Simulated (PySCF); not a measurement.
# KCl (SMILES [Cl][K]): CCSDT/STO-3G

What is the energy change on altering one bond length of KCl at CCSDT/STO-3G? Input form: a Python script.

The calculation is run with PySCF 2.14.0.

8 further runs of the same task are left out: 1 that didn't finish, 7 set aside as unsound or not needed.

## 1. The system as given

KCl: 2 atoms, total charge 0, spin state singlet. As SMILES, `[Cl][K]`. The coordinates come from a PBE0-D4/def2-TZVP relaxation.

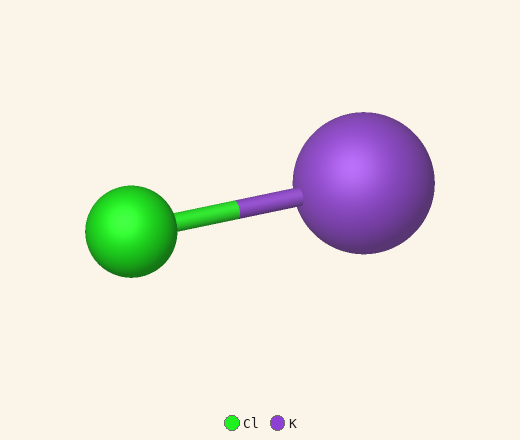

The structure, seen from a chosen angle (chlorine green, potassium purple).

## 2. A single-point energy at CCSDT/STO-3G

Input file calc.py:

```python
# [Cl][K]
from pyscf import gto, scf, cc

mol = gto.M(
    atom='Cl 1.142550 -0.405560 0.575750; K -1.142550 0.405560 -0.575750',
    max_memory=1860,
    basis='sto-3g',
    verbose=3,
)

mf = scf.RHF(mol)
mf.conv_tol = 1e-10
mf.kernel()
if not mf.converged:
    mf = mf.newton().run(mf.mo_coeff, mf.mo_occ)

mycc = cc.CCSDT(mf, frozen=10)
mycc.kernel()
etot = mycc.e_tot
print('E(%s) = %.9f' % ('CCSDT', etot))
```

On the command line:

```sh
$ OMP_NUM_THREADS=1 python calc.py
```

Output:

```text
converged SCF energy = -1047.73854559308
_make_eris_incore_RCCSDT

WARN: A large `blksize` is being used, which may cause large memory consumption
      for storing contraction intermediates. If memory is sufficient, consider using
      `pyscf.cc.rccsdt_highm.RCCSDT` instead.

RCCSDT converged
E(RCCSDT) = -1047.759665663281   E_corr = -0.0211200702052206
E_corr(same-spin) = -0.00474689270504476
E_corr(oppo-spin) = -0.0163731775001758
E(CCSDT) = -1047.759665663
```

It took 1 s on 1 thread of Arm Neoverse V1, shared host; peak memory 0.1 GiB.

## 3. The distorted shape at the same level

Input file calc.py:

```python
from pyscf import gto, scf, cc

system = gto.Mole()
system.atom = 'Cl 2.285123 -0.811128 1.151511; K -1.142550 0.405560 -0.575750'
system.charge = 0
system.basis = 'sto-3g'
system.verbose = 4
system.max_memory = 1860
system.build()

mf = scf.RHF(system)
mf.conv_tol = 1e-10
mf.kernel()
if not mf.converged:
    mf = mf.newton().run(mf.mo_coeff, mf.mo_occ)

mycc = cc.CCSDT(mf, frozen=10)
mycc.kernel()
e_tot = mycc.e_tot
print(f'total energy: {e_tot:.8f} hartree')
```

On the command line:

```sh
$ OMP_NUM_THREADS=1 python calc.py
```

Output:

```text
PySCF version 2.14.0

[INPUT] num. atoms = 2
[INPUT] num. electrons = 36
[INPUT] charge = 0
[INPUT] spin (= nelec alpha-beta = 2S) = 0
[INPUT] symmetry False subgroup None
[INPUT] Mole.unit = angstrom
[INPUT] Symbol           X                Y                Z      unit          X                Y                Z       unit  Magmom
[INPUT]  1 Cl     2.285123000000  -0.811128000000   1.151511000000 AA    4.318256630944  -1.532809771966   2.176040419424 Bohr   0.0
[INPUT]  2 K     -1.142550000000   0.405560000000  -0.575750000000 AA   -2.159106583622   0.766397327079  -1.088009816218 Bohr   0.0

nuclear repulsion = 42.4498294031807
number of shells = 12
number of NR pGTOs = 66
number of NR cGTOs = 22
basis = sto-3g
ecp = {}

[... 37 lines left out ...]
converged SCF energy = -1047.64419585512
[... 16 lines left out ...]
WARN: A large `blksize` is being used, which may cause large memory consumption
[... 13 lines left out ...]
Init t2, MP2 energy = -1047.661208580920  E_corr(MP2) -0.017012725795
[... 24 lines left out ...]
RCCSDT converged
[... 3 lines left out ...]
total energy: -1047.66711672 hartree
```

It took 1.2 s on 1 thread of Arm Neoverse V1, shared host; peak memory 0.1 GiB.

## 4. Results

Level: CCSDT/STO-3G, 10 core orbitals frozen.

| quantity | value |
| --- | --- |
| first shape: total energy | -1047.75967 Eh |
| first shape: dipole moment (Hartree–Fock density) | 10.00 D |
| first shape: HOMO energy (Hartree–Fock orbitals) | -5.91 eV |
| first shape: LUMO energy (Hartree–Fock orbitals) | 3.93 eV |
| first shape: HOMO–LUMO gap (Hartree–Fock orbitals) | 9.84 eV |
| first shape: correlation energy (10 core orbitals frozen) | -21.1 mEh |
| first shape: T1 diagnostic | 0.011 |
| distorted shape: total energy | -1047.66712 Eh |
| distorted shape: dipole moment (Hartree–Fock density) | 16.38 D |
| distorted shape: HOMO energy (Hartree–Fock orbitals) | -3.32 eV |
| distorted shape: LUMO energy (Hartree–Fock orbitals) | 2.20 eV |
| distorted shape: HOMO–LUMO gap (Hartree–Fock orbitals) | 5.53 eV |
| distorted shape: correlation energy (10 core orbitals frozen) | -22.9 mEh |
| distorted shape: T1 diagnostic | 0.050 |
| energy change with the Cl1–K2 bond stretched from 2.684 to 4.027 Å | 2.518 eV |

What this shows: With the Cl1–K2 bond stretched from 2.684 to 4.027 Å the energy rises by 2.52 eV (58 kcal/mol). The first shape isn't relaxed at this level, so the change isn't measured from a minimum. The minimal basis adds a large error of its own. The T1 diagnostic (distorted shape) of 0.050 is above the customary mark for such species, so a single reference may not serve.
